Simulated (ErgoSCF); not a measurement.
# [GeH3]− (SMILES [H][Ge-]([H])[H]) at 5 levels

Aim: a comparison of 5 runs (HF/STO-3G, HF/def2-SVP, B3LYP/6-31G*, PBE0/def2-SVP, PBE0/def2-TZVP) of [GeH3]−. 

Program for the calculation: ErgoSCF 3.8.

### 1 The molecule

The species is [GeH3]− (4 atoms), meant as a singlet with charge -1. As SMILES, `[H][Ge-]([H])[H]`. The shape comes from GFN2-xTB, which is rough for such elements, and wasn't checked as a minimum.

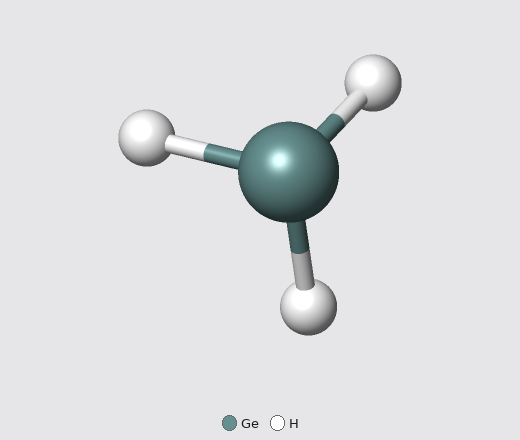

Viewed from a chosen angle; germanium teal, hydrogen white.

### 2 A single-point energy at HF/STO-3G (run 1)

File ergo.in:

```
set_nthreads("env")
molecule_inline Angstrom
Ge      -0.007520       0.005800       0.768010
H        1.421950      -0.031460      -0.244430
H       -0.677460       1.249470      -0.271720
H       -0.736970      -1.223820      -0.251850
EOF
scf.output_mulliken_pop = 1
charge = -1
basis = "STO-3G"
scf.use_diagonalization = 1
scf.max_number_of_iterations = 120
tmpdir = "."
run "HF"
```

The basis set STO-3G is read from a file made from the Basis Set Exchange's data (not shown).

Launch:

```bash
$ ergo ergo.in
```

The program printed:

```text
[...]
INSC SCF_general constructor, number of basis functions: 21
[...]
INSC Energy   1 =      -2016.46011685803
[...]
INDE E_LUMO =          0.68201109996
[...]
INSC Energy  11 =      -2053.23626043991  ( diff     -0.000000000005002 )
[...]
RESC CONVERGED after  11 iterations.
RESC FINAL ENERGY:      -2053.23626043991
[...]
INSC SCF: dipole_moment_x [atomic units] =       0.00714759
INSC SCF: dipole_moment_y [atomic units] =      -0.00479942
INSC SCF: dipole_moment_z [atomic units] =      -0.70136163
[...]
```

Wall time 1.4 s (1 thread of Arm Neoverse V1, shared host); peak memory 0.26 GiB.

### 3 The energy at HF/def2-SVP (run 2)

File geom.xyz:

```xyz
4
GeH3
Ge    -0.007520     0.005800     0.768010
H      1.421950    -0.031460    -0.244430
H     -0.677460     1.249470    -0.271720
H     -0.736970    -1.223820    -0.251850
```

File run.inp:

```
set_nthreads(1)
molecule "geom.xyz"
scf.max_number_of_iterations = 120
spin_polarization = 0
basis = "def2-SVP"
scf.use_diagonalization = 1
scf.output_mulliken_pop = 1
tmpdir = "."
charge = -1
run "HF"
```

The basis set def2-SVP is read from a file made from the Basis Set Exchange's data (not shown).

Launch:

```bash
$ ergo run.inp
```

The program printed:

```text
[...]
INSC SCF_general constructor, number of basis functions: 47
[...]
INSC Energy   1 =      -1145.76912702347
[...]
INDE E_LUMO =          0.34358827445
[...]
INSC Energy  16 =      -2076.79980945021  ( diff     -0.000000000020009 )
[...]
RESC CONVERGED after  16 iterations.
RESC FINAL ENERGY:      -2076.79980945021
[...]
INSC SCF: dipole_moment_x [atomic units] =       0.00830685
INSC SCF: dipole_moment_y [atomic units] =      -0.00300584
INSC SCF: dipole_moment_z [atomic units] =      -0.61070233
[...]
```

Wall time 8.1 s (1 thread of Arm Neoverse V1, shared host); peak memory 0.26 GiB.

Run 3 isn't shown in full; the table further down has it.

### 4 A single-point energy at PBE0/def2-SVP (run 4)

File mol.xyz:

```xyz
4
GeH3
Ge    -0.007520     0.005800     0.768010
H      1.421950    -0.031460    -0.244430
H     -0.677460     1.249470    -0.271720
H     -0.736970    -1.223820    -0.251850
```

File job.ego:

```
set_nthreads(1)
molecule "mol.xyz"
scf.output_mulliken_pop = 1
charge = -1
tmpdir = "."
basis = "def2-SVP"
spin_polarization = 0
XC.angint = 41
XC.sparse_mode = 0
XC.radint = 1e-11
scf.max_number_of_iterations = 120
scf.use_diagonalization = 1
run "PBE0"
```

The basis set def2-SVP is read from a file made from the Basis Set Exchange's data (not shown).

Launch:

```bash
$ ergo < job.ego
```

The program printed:

```text
[...]
INDF Weighted mixed functional:
[...]
INSC Energy   1 =      -1156.43192083061
[...]
INDE E_LUMO =          0.23766784276
[...]
INSC Energy  15 =      -2078.25309993393  ( diff     -0.000000000072760 )
[...]
RESC CONVERGED after  15 iterations.
RESC FINAL ENERGY:      -2078.25309993393
[...]
INSC SCF: dipole_moment_x [atomic units] =       0.00899332
INSC SCF: dipole_moment_y [atomic units] =      -0.00390938
INSC SCF: dipole_moment_z [atomic units] =      -0.70533414
[...]
```

It took 9.3 s on 1 thread of Arm Neoverse V1, shared host; peak memory 0.26 GiB.

### 5 A single-point energy at PBE0/def2-TZVP (run 5)

File ergo.in:

```
# GeH3
set_nthreads(1)
molecule_inline
Ge  -0.01421074   0.01096041   1.45132856
H    2.68709606  -0.05945078  -0.46190576
H   -1.28021386   2.36115610  -0.51347638
H   -1.39267146  -2.31268463  -0.47592752
EOF
XC.angint = 41
XC.sparse_mode = 0
charge = -1
tmpdir = "."
scf.max_number_of_iterations = 120
scf.output_mulliken_pop = 1
XC.radint = 1e-11
basis = "def2-TZVP"
scf.use_diagonalization = 1
run "PBE0"
```

The basis set def2-TZVP is read from a file made from the Basis Set Exchange's data (not shown).

Launch:

```bash
$ ergo ergo.in
```

The program printed:

```text
[...]
INDF Weighted mixed functional:
[...]
INSC Energy   1 =       -950.68528944897
[...]
INDE E_LUMO =          0.22846213309
[...]
INSC Energy  16 =      -2078.51851585924  ( diff      0.000000000002728 )
[...]
RESC CONVERGED after  16 iterations.
RESC FINAL ENERGY:      -2078.51851585924
[...]
INSC SCF: dipole_moment_x [atomic units] =       0.00781275
INSC SCF: dipole_moment_y [atomic units] =      -0.00254223
INSC SCF: dipole_moment_z [atomic units] =      -0.54659493
[...]
```

Run time: 24 s. Hardware: 1 thread of Arm Neoverse V1, shared host; peak memory 0.26 GiB.

### 6 The series

| run | level | integration grid | radint | angular grid order | energy (Eh) | wall time |
| --- | --- | --- | --- | --- | --- | --- |
| 1 | HF/STO-3G | – | – | – | -2053.236260 | 1.4 s |
| 2 | HF/def2-SVP | – | – | – | -2076.799809 | 8.1 s |
| 3 | B3LYP/6-31G* (spherical functions) | Turbo | 1e-11 | 41 | -2078.552400 | 7.5 s |
| 4 | PBE0/def2-SVP | Turbo | 1e-11 | 41 | -2078.253100 | 9.3 s |
| 5 | PBE0/def2-TZVP | Turbo | 1e-11 | 41 | -2078.518516 | 24 s |

### 7 What came out

```
           quantity           value
run 5: total energy  -2078.51852 Eh
```

In words: Totals of different functionals can't be ranked against each other. In run 1 the basis is minimal, so dipoles, gaps and forces are rough. All runs together took 50 s, the longest 24 s.
